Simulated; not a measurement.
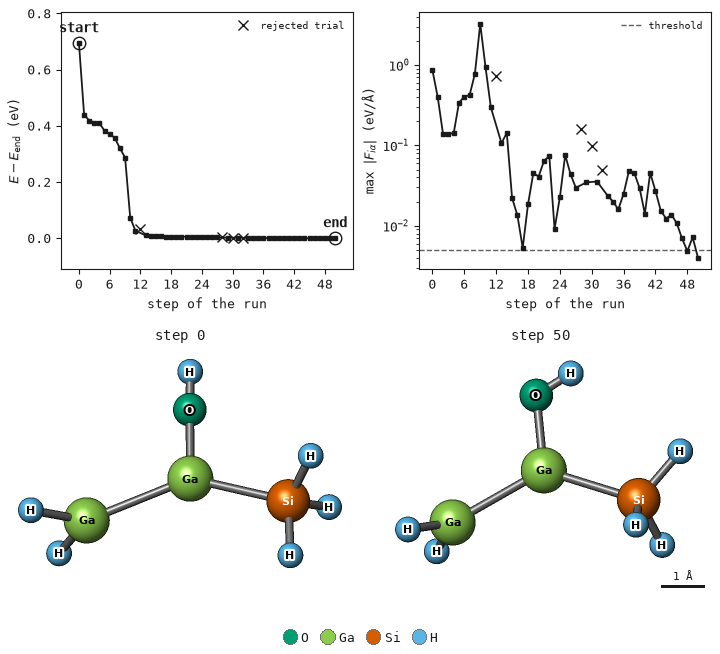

First and last geometry of a relaxation of Ga2SiH6O, with the history of the run. Style: ball-and-stick. Shown at a tilt.

The start comes from GFN2-xTB.

Method: RKS PBE0-D4/def2-TZVP. Settings: force threshold 0.005 eV/Å; at most 150 steps.

Q: What do the curves and the structures tell?

A: It converged. After 46 accepted moves (50 points after the start) the energy has fallen by 0.694 eV. The largest force component goes from 0.86 to 0.004 eV/Å. The line search rejected the trial steps at points 12, 28, 30, 32 of the run, counted from 0. The largest move after the best rigid fit is that of an H atom, 1.09 Å. Largest moves by element: H 1.09 Å, O 0.50 Å, Si 0.25 Å, Ga 0.25 Å. Near-neighbour distances that change, for instance: Ga–Ga 2.615 → 2.471 Å, Ga–H 1.686 → 1.576 Å, Ga–O 1.740 → 1.803 Å, Ga–Si 2.476 → 2.431 Å. Among the angles between lasting bonds that change: Ga–O–H 178.9° → 114.2°, H–Ga–H 105.5° → 116.9°, Si–Ga–Ga 143.4° → 133.1°. Among other motions, groups turn about Ga–Si by about 50°. The run took 73 s on 4 threads of AMD EPYC 9R45 96-Core, with other jobs on the host.

| step | E − E(0), eV | largest force component, eV/Å | note |
| --- | --- | --- | --- |
| 0 | 0.0000 | 0.8624 |  |
| 1 | -0.2533 | 0.3968 |  |
| 2 | -0.2749 | 0.1381 |  |
| 3 | -0.2819 | 0.1398 |  |
| 4 | -0.2839 | 0.1413 |  |
| 5 | -0.3118 | 0.3385 |  |
| 6 | -0.3221 | 0.4048 |  |
| 7 | -0.3370 | 0.4211 |  |
| 8 | -0.3739 | 0.7793 |  |
| 9 | -0.4064 | 3.2487 |  |
| 10 | -0.6201 | 0.9334 |  |
| 12 | -0.6601 | 0.7320 | rejected |
| 14 | -0.6839 | 0.1426 |  |
| 16 | -0.6873 | 0.0135 |  |
| 18 | -0.6876 | 0.0185 |  |
| 21 | -0.6882 | 0.0639 |  |
| 23 | -0.6893 | 0.0092 |  |
| 25 | -0.6898 | 0.0758 |  |
| 27 | -0.6910 | 0.0297 |  |
| 29 | -0.6915 | 0.0347 |  |
| 31 | -0.6918 | 0.0355 |  |
| 33 | -0.6921 | 0.0236 |  |
| 35 | -0.6926 | 0.0160 |  |
| 37 | -0.6929 | 0.0481 |  |
| 39 | -0.6932 | 0.0295 |  |
| 42 | -0.6935 | 0.0271 |  |
| 44 | -0.6936 | 0.0123 |  |
| 46 | -0.6937 | 0.0108 |  |
| 48 | -0.6937 | 0.0048 |  |
| 50 | -0.6938 | 0.0040 |  |
